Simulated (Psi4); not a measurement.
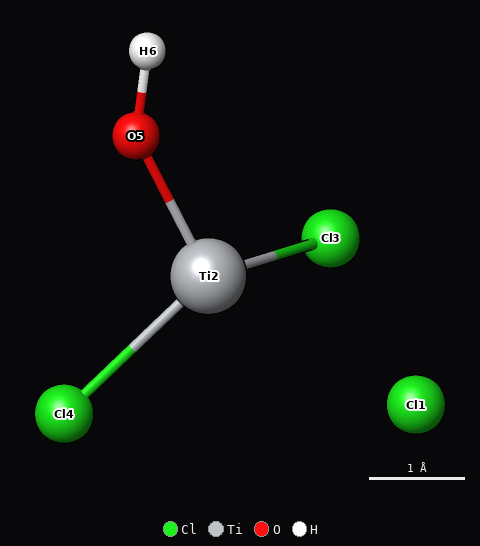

The structure (ball-and-stick view, seen at a tilt; atoms are numbered from 1 in the order of the input). Sticks mark near contacts. Bond lengths as drawn: Cl–Ti 2.18 Å, H–O 0.96 Å and O–Ti 1.74 Å.

Run report: TiHCl3O, single-point calculation

The run: single-point calculation of TiHCl3O. Method and program: CCSD/def2-SVP, RHF (Psi4 1.11).

A bond length was changed on purpose from its optimised value. The run did not end well.

The input (cl3hoti_ase.py):
```python
import numpy as np
from ase.calculators.psi4 import Psi4
from ase.io import read

a = read('cl3hoti.xyz')
calc = Psi4(atoms=a, method='ccsd', basis='def2-SVP', memory='2200MB', num_threads=1, charge=0, multiplicity=1, label='calc', reference='rhf')
calc.psi4.set_options({'puream': True, 'e_convergence': 1e-09, 'd_convergence': 1e-08, 'scf_type': 'pk', 'num_frozen_docc': 21})
a.calc = calc

print(f'energy: {a.get_potential_energy():.6f} eV')
```

File cl3hoti.xyz:
```
6
Cl3HOTi
Cl    -2.868195    -1.218421     2.524392
Ti    -0.080580    -0.347470    -0.093680
Cl     1.757320    -1.362960     0.488070
Cl    -0.693400    -0.978720    -2.087950
O      0.191890     1.375840    -0.087440
H      0.454040     2.144630     0.420190
```

Machine: 1 thread of Intel Xeon @ 2.50GHz (Skylake/Cascade Lake), 160 GiB of memory available, shared host.

Launch command:
```bash
python cl3hoti_ase.py
```

Output:
```
=> Loading Basis Set <=

    Name: DEF2-SVP
    Role: ORBITAL
    Keyword: BASIS

         ---------------------------------------------------------
                                   SCF
                              RHF Reference
                        1 Threads,   2098 MiB Core
         ---------------------------------------------------------

  ==> Geometry <==

    Molecular point group: c1
    Full point group: C1

    Geometry (in Angstrom), charge = 0, multiplicity = 1:

       Center              X                  Y                   Z               Mass
    ------------   -----------------  -----------------  -----------------  -----------------
         CL          -2.494762493303    -0.529694020245     2.366245997846    34.968852682000
         TI           0.292852506697     0.341256979755    -0.251826002154    47.947941980000
         CL           2.130752506697    -0.674233020245     0.329923997846    34.968852682000
         CL          -0.319967493303    -0.289993020245    -2.246096002154    34.968852682000
         O            0.565322506697     2.064566979755    -0.245586002154    15.994914619570
         H            0.827472506697     2.833356979755     0.262043997846     1.007825032230

  Running in c1 symmetry.

  Rotational constants: A =      0.05134  B =      0.02567  C =      0.02173 [cm^-1]
  Rotational constants: A =   1539.08714  B =    769.55126  C =    651.34844 [MHz]
  Nuclear repulsion =  463.506170961018768

  Charge       = 0
  Multiplicity = 1
  Electrons    = 82
  Nalpha       = 41
  Nbeta        = 41

  ==> Algorithm <==

  SCF Algorithm Type is PK.
  DIIS enabled.
  MOM disabled.
  Fractional occupation disabled.
  Guess Type is SAD.
  Energy threshold   = 1.00e-09
  Density threshold  = 1.00e-08
  Integral threshold = 1.00e-12

  ==> Primary Basis <==

  Basis Set: DEF2-SVP
    Blend: DEF2-SVP
    Number of shells: 44
    Number of basis functions: 104
    Number of Cartesian functions: 113
    Spherical Harmonics?: true
    Max angular momentum: 3

  ==> Integral Setup <==

  Using in-core PK algorithm.
   Calculation information:
      Number of atoms:                   6
      Number of AO shells:              44
      Number of primitives:            100
      Number of atomic orbitals:       113
      Number of basis functions:       104

      Integral cutoff                 1.00e-12
      Number of threads:                 1

  Performing in-core PK
  Using 29817060 doubles for integral storage.
  We computed 302716 shell quartets total.
  Whereas there are 490545 unique shell quartets.

  ==> DiskJK: Disk-Based J/K Matrices <==

    J tasked:                  Yes
    K tasked:                  Yes
    wK tasked:                  No
    Memory [MiB]:             1573
    Schwarz Cutoff:          1E-12

  Minimum eigenvalue in the overlap matrix is 1.8163452334E-02.
  Reciprocal condition number of the overlap matrix is 4.8080033163E-03.
    Using symmetric orthogonalization.

  ==> Pre-Iterations <==

  SCF Guess: Superposition of Atomic Densities via on-the-fly atomic UHF (no occupation information).

   -------------------------
    Irrep   Nso     Nmo
   -------------------------
     A        104     104
   -------------------------
    Total     104     104
   -------------------------

  ==> Iterations <==

                        Total Energy        Delta E     RMS |[F,P]|

   @RHF iter SAD: -2300.10503761587597   -2.30011e+03   0.00000e+00
   @RHF iter   1: -2301.35522438046610   -1.25019e+00   7.67507e-03 DIIS/ADIIS
   @RHF iter   2: -2286.95542249314167    1.43998e+01   4.00647e-02 DIIS/ADIIS
   @RHF iter   3: -2301.68875226193450   -1.47333e+01   4.74965e-03 DIIS/ADIIS
   @RHF iter   4: -2301.79492671398839   -1.06174e-01   8.85509e-04 DIIS/ADIIS
   @RHF iter   5: -2301.80043176399977   -5.50505e-03   3.27737e-04 DIIS/ADIIS
   @RHF iter   6: -2301.80168175494418   -1.24999e-03   1.72590e-04 DIIS/ADIIS
   @RHF iter   7: -2301.80232890022307   -6.47145e-04   6.59887e-05 DIIS
   @RHF iter   8: -2301.80244053725528   -1.11637e-04   1.61964e-05 DIIS
   @RHF iter   9: -2301.80245329325771   -1.27560e-05   7.61610e-06 DIIS
   @RHF iter  10: -2301.80245671399098   -3.42073e-06   3.04943e-06 DIIS
   @RHF iter  11: -2301.80245706640608   -3.52415e-07   1.61548e-06 DIIS
   @RHF iter  12: -2301.80245717091611   -1.04510e-07   5.38240e-07 DIIS
   @RHF iter  13: -2301.80245718517108   -1.42550e-08   1.92090e-07 DIIS
   @RHF iter  14: -2301.80245718641436   -1.24328e-09   7.64527e-08 DIIS
   @RHF iter  15: -2301.80245718671040   -2.96041e-10   2.68994e-08 DIIS
   @RHF iter  16: -2301.80245718676179   -5.13865e-11   1.58160e-08 DIIS
   @RHF iter  17: -2301.80245718677497   -1.31877e-11   6.94164e-09 DIIS
  Energy and wave function converged.

  ==> Post-Iterations <==

    Orbital Energies [Eh]
    ---------------------

    Doubly Occupied:

       1A   -183.697902     2A   -104.863981     3A   -104.860766
       4A   -104.658737     5A    -21.861197     6A    -20.675288
       7A    -18.236110     8A    -18.235704     9A    -18.235624
      10A    -10.627765    11A    -10.624584    12A    -10.416430
      13A     -8.101553    14A     -8.099600    15A     -8.099449
      16A     -8.098383    17A     -8.096434    18A     -8.096232
      19A     -7.890889    20A     -7.889047    21A     -7.889042
      22A     -3.199756    23A     -2.122244    24A     -2.112676
      25A     -2.107233    26A     -1.393587    27A     -1.143282
      28A     -1.135256    29A     -0.914191    30A     -0.808185
      31A     -0.643247    32A     -0.632691    33A     -0.591296
      34A     -0.584289    35A     -0.557134    36A     -0.538328
      37A     -0.532290    38A     -0.516802    39A     -0.335996
      40A     -0.335829    41A     -0.316097

    Virtual:

      42A     -0.094316    43A     -0.064865    44A     -0.049779
      45A     -0.037835    46A     -0.028197    47A      0.034826
      48A      0.104884    49A      0.154896    50A      0.246829
      51A      0.252473    52A      0.274838    53A      0.605361
      54A      0.615978    55A      0.631376    56A      0.690222
      57A      0.699758    58A      0.771599    59A      0.777297
      60A      0.787265    61A      0.825287    62A      0.909314
      63A      0.915574    64A      0.945932    65A      0.953733
      66A      0.958510    67A      0.999560    68A      1.011725
      69A      1.014033    70A      1.038515    71A      1.080540
      72A      1.132549    73A      1.144033    74A      1.149271
      75A      1.165753    76A      1.168184    77A      1.169025
      78A      1.173858    79A      1.173863    80A      1.180349
      81A      1.208486    82A      1.228448    83A      1.244612
      84A      1.252759    85A      1.293210    86A      1.332949
      87A      1.381275    88A      1.451700    89A      1.502496
      90A      1.527027    91A      1.608539    92A      1.644471
      93A      1.702867    94A      1.788567    95A      1.836996
      96A      1.870081    97A      1.895636    98A      1.992744
      99A      2.506000   100A      2.960024   101A      2.968864
     102A      3.280947   103A      3.309027   104A      4.060572

    Final Occupation by Irrep:
              A
    DOCC [    41 ]
    NA   [    41 ]
    NB   [    41 ]

  @RHF Final Energy: -2301.80245718677497

   => Energetics <=

    Nuclear Repulsion Energy =            463.5061709610187677
    One-Electron Energy =               -4091.0669987972055424
    Two-Electron Energy =                1325.7583706494119724
    Total Energy =                      -2301.8024571867749728

Computation Completed

Properties will be evaluated at   0.000000,   0.000000,   0.000000 [a0]

Properties computed using the SCF density matrix

 Multipole Moments:

 ------------------------------------------------------------------------------------
     Multipole            Electronic (a.u.)      Nuclear  (a.u.)        Total (a.u.)
 ------------------------------------------------------------------------------------

 L = 1.  Multiply by 2.5417464519 to convert [e a0] to [Debye]
 Dipole X            :          2.4620699            0.3121649            2.7742348
 Dipole Y            :         -1.1083511            2.7607110            1.6523599
 Dipole Z            :         -2.7511270            0.7718432           -1.9792838
 Magnitude           :                                                    3.7873786

 ------------------------------------------------------------------------------------

	total time  =          4 seconds =       0.07 minutes
 MINTS: Wrapper to libmints.

   Calculation information:
      Number of threads:                 1
      Number of atoms:                   6
      Number of AO shells:              44
      Number of SO shells:              44
      Number of primitives:            100
      Number of atomic orbitals:       113
      Number of basis functions:       104

      Number of irreps:                  1
      Integral cutoff                 1.00e-12
      Number of functions per irrep: [ 104 ]

 OEINTS: Overlap, kinetic, potential, dipole, and quadrupole integrals
         stored in file 35.

      Computing two-electron integrals...done
      Computed 9174046 non-zero two-electron integrals.
        Stored in file 33.

	Wfn Parameters:
	--------------------
	Wavefunction         = CCSD
	Number of irreps     = 1
	Number of MOs        = 104
	Number of active MOs = 83
	AO-Basis             = NONE
	Semicanonical        = false
	Reference            = RHF
	Print Level          = 1

	IRREP	# MOs	# FZDC	# DOCC	# SOCC	# VIRT	# FZVR
	-----	-----	------	------	------	------	------
	 A	   104	    21	    20	    0	    63	    0
	Transforming integrals...
	IWL integrals will be deleted.
	(OO|OO)...
	Presorting SO-basis two-electron integrals.
	Sorting File: SO Ints (nn|nn) nbuckets = 1
	Constructing frozen core operators
	Starting first half-transformation.
	Sorting half-transformed integrals.
	First half integral transformation complete.
	Starting second half-transformation.
	Two-electron integral transformation complete.
	(OO|OV)...
	Starting second half-transformation.
	Two-electron integral transformation complete.
	(OO|VV)...
	Starting second half-transformation.
	Two-electron integral transformation complete.
	(OV|OO)...
	Starting first half-transformation.
	Sorting half-transformed integrals.
	First half integral transformation complete.
	Starting second half-transformation.
	Two-electron integral transformation complete.
	(OV|OV)...
	Starting second half-transformation.
	Two-electron integral transformation complete.
	(OV|VV)...
	Starting second half-transformation.
	Two-electron integral transformation complete.
	(VV|OO)...
	Starting first half-transformation.
	Sorting half-transformed integrals.
	First half integral transformation complete.
	Starting second half-transformation.
	Two-electron integral transformation complete.
	(VV|OV)...
	Starting second half-transformation.
	Two-electron integral transformation complete.
	(VV|VV)...
	Starting second half-transformation.
	Two-electron integral transformation complete.
	Frozen core energy     =  -2528.81689387243841

	Size of irrep 0 of <ab|cd> integrals:     15.753 (MW) /    126.024 (MB)
	Total:                                    15.753 (MW) /    126.024 (MB)

	Size of irrep 0 of <ia|bc> integrals:      5.001 (MW) /     40.008 (MB)
	Total:                                     5.001 (MW) /     40.008 (MB)

	Size of irrep 0 of tijab amplitudes:       1.588 (MW) /     12.701 (MB)
	Total:                                     1.588 (MW) /     12.701 (MB)

	Nuclear Rep. energy          =    463.50617096101877
	SCF energy                   =  -2301.80245718677497
	One-electron energy          =   -431.94264867100208
	Two-electron energy          =    195.45091439562341
	Reference energy             =  -2301.80245718679816

	total time  =          7 seconds =       0.12 minutes
            **************************
            *                        *
            *        CCENERGY        *
            *                        *
            **************************

    Nuclear Rep. energy (wfn)     =  463.506170961018768
    SCF energy          (wfn)     = -2301.802457186774973
    Reference energy    (file100) = -2301.802457186798165

    Input parameters:
    -----------------
    Wave function   =     CCSD
    Reference wfn   =     RHF
    Brueckner       =     No
    Memory (Mbytes) =     2200.0
    Maxiter         =     50
    R_Convergence   =     1.0e-07
    E_Convergence   =     1.0e-09
    Restart         =     Yes
    DIIS            =     Yes
    AO Basis        =     NONE
    ABCD            =     NEW
    Cache Level     =     2
    Cache Type      =     LOW
    Print Level     =     1
    Num. of threads =     1
    # Amps to Print =     10
    Print MP2 Amps? =     No
    Analyze T2 Amps =     No
    Print Pair Ener =     No
    Local CC        =     No
    SCS-MP2         =     False
    SCSN-MP2        =     False
    SCS-CCSD        =     False

MP2 correlation energy -0.9256178572723293
                Solving CC Amplitude Equations
                ------------------------------
  Iter             Energy              RMS        T1Diag      D1Diag    New D1Diag    D2Diag
  ----     ---------------------    ---------   ----------  ----------  ----------   --------
     0        -0.925617857272329    0.000e+00    0.000000    0.000000    0.000000    0.225065
     1        -0.852770759780184    3.701e-01    0.049890    0.259265    0.259265    0.161410
     2        -0.917493287746570    5.706e-01    0.026376    0.127443    0.127443    0.238829
     3        -0.929963237179688    1.178e-01    0.030022    0.161595    0.161595    0.245554
     4        -0.934782654849369    7.079e-02    0.038202    0.213906    0.213906    0.278600
     5        -0.935950782634030    4.224e-02    0.046113    0.265875    0.265875    0.321455
     6        -0.935932200593567    4.210e-02    0.051527    0.305667    0.305667    0.355761
     7        -0.936691316549696    2.214e-02    0.055997    0.336923    0.336923    0.385261
     8        -0.937469877320013    1.386e-02    0.058963    0.357632    0.357632    0.406087
     9        -0.937771727886675    9.465e-03    0.059626    0.362793    0.362793    0.412561
[... 31 lines of further cycles ...]
    41        -0.938105907433243    2.194e-06    0.060674    0.370381    0.370381    0.418205
    42        -0.938105938601409    1.896e-06    0.060674    0.370381    0.370381    0.418206
    43        -0.938105922595566    1.416e-06    0.060674    0.370381    0.370381    0.418206
    44        -0.938105940630009    1.139e-06    0.060674    0.370381    0.370381    0.418206
    45        -0.938105964762570    9.239e-07    0.060674    0.370380    0.370380    0.418205
    46        -0.938105930523861    7.225e-07    0.060674    0.370380    0.370380    0.418205
    47        -0.938105918140436    4.592e-07    0.060674    0.370380    0.370380    0.418205
    48        -0.938105922452322    3.691e-07    0.060674    0.370380    0.370380    0.418205
    49        -0.938105914846040    2.120e-07    0.060674    0.370380    0.370380    0.418205
    50        -0.938105907078116    1.833e-07    0.060674    0.370380    0.370380    0.418205

     ** Wave function not converged to 1.0e-07 **
```

Outcome:

- outcome: not converged
- wall time: 2.3 min
- peak memory: 0.82 GiB

Diagnosis:

The run did not converge: “Fatal Error: Coupled Cluster wave function not converged.” Its last values are not results.
